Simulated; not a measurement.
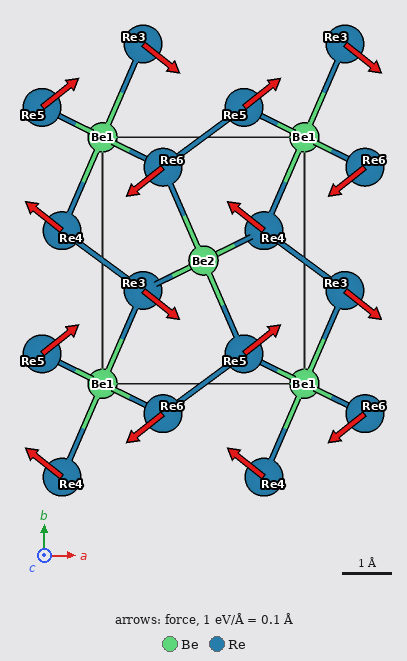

Starting geometry of crystalline BeRe$_{2}$ (built on the marcasite_58 type) (coarse preliminary run) with the computed forces as red arrows. Style: ball-and-stick. Shown: the cell of the calculation, along the c axis.

Case: marcasite type (Pnnm, No. 58).

These are results of an electronic-structure code, DFT PBE, scalar-relativistic, plane waves, PAW, not measurements.

The input:
```yaml
crystal:
  lattice:
    - [4.1460799842, 0.0, 0.0]
    - [0.0, 5.0602586244, 0.0]
    - [0.0, 0.0, 3.1589536198]
  atoms:
    - { symbol: Be, position: [0.0, 0.0, 0.0] }
    - { symbol: Be, position: [0.5, 0.5, 0.5] }
    - { symbol: Re, position: [0.2004, 0.3787, 0.0] }
    - { symbol: Re, position: [0.7996, 0.6213, 0.0] }
    - { symbol: Re, position: [0.7004, 0.1213, 0.5] }
    - { symbol: Re, position: [0.2996, 0.8787, 0.5] }
basis:
  ecutwfc: 420
kpoints:
  mp_grid: { grid: [4, 4, 6] }
hamiltonian:
  xc: pbe
scf:
  occupations: { method: gaussian, width: 0.1 }
  lower_state_search: "off"
output:
  forces: true
  stress: true
  eigenvalues: true
relax:
  adjacent_minimum: "off"
  f_tol: 0.04
  max_steps: 70
  cell: { stress_tol: 0.4 }
```

Launched with:
```bash
dft run input.yaml --threads 1 --pin off --max-ram 2560MiB --backend cpu --events-out ev --progress --plain --runs-dir out
```

### Is this structure relaxed? If not, where do the atoms go?

It isn't relaxed: the largest force vector, on Re atoms, is 9.84 eV/Å. The atoms end up moving mostly along the starting forces (cosine between the two patterns 0.95). The largest moves relative to the cell, 0.18 Å, are those of Re3, Re4, Re5 and Re6. Re3 goes along [2 −3 0]. Be stays in place. Cell: a 4.146 → 4.741 Å (+14.3 %), b 5.060 → 5.375 Å (+6.2 %), c 3.159 → 3.047 Å (−3.5 %). Volume +17.2 %. Among the contacts that change: Re3–Re4 2.066 → 2.647 Å, Re3–Re4 (another image) 2.771 → 3.094 Å, Re3–Re5 2.914 → 3.016 Å, Re3–Re6 3.011 → 3.101 Å. Bond angles that change, for instance: Re5–Be1–Re6 82.5° → 90.9°, Be2–Re3–Be2 97.5° → 89.1°, Re5–Be1–Re5 97.5° → 89.1°. The space group stays Pnnm (No. 58). Over 6 accepted moves (8 points after the start) the energy falls by 995 meV per atom. The largest force component goes from 7.7 to 0.0095 eV/Å. The pressure goes from 94.73 to 0.04 GPa. At 2 points the geometry stayed and the basis and grid were re-selected for the new cell (energy shift of 4.9 meV per atom at most each time).

Limits of the set-up: the k-point mesh is coarse for a cell with partly filled bands.

Cost: the PBE cell relaxation behind this (6 atoms in its input) took 55 s on one thread of Arm Neoverse V1, with a peak memory of 0.39 GiB. The host was shared, and the program was a development build.
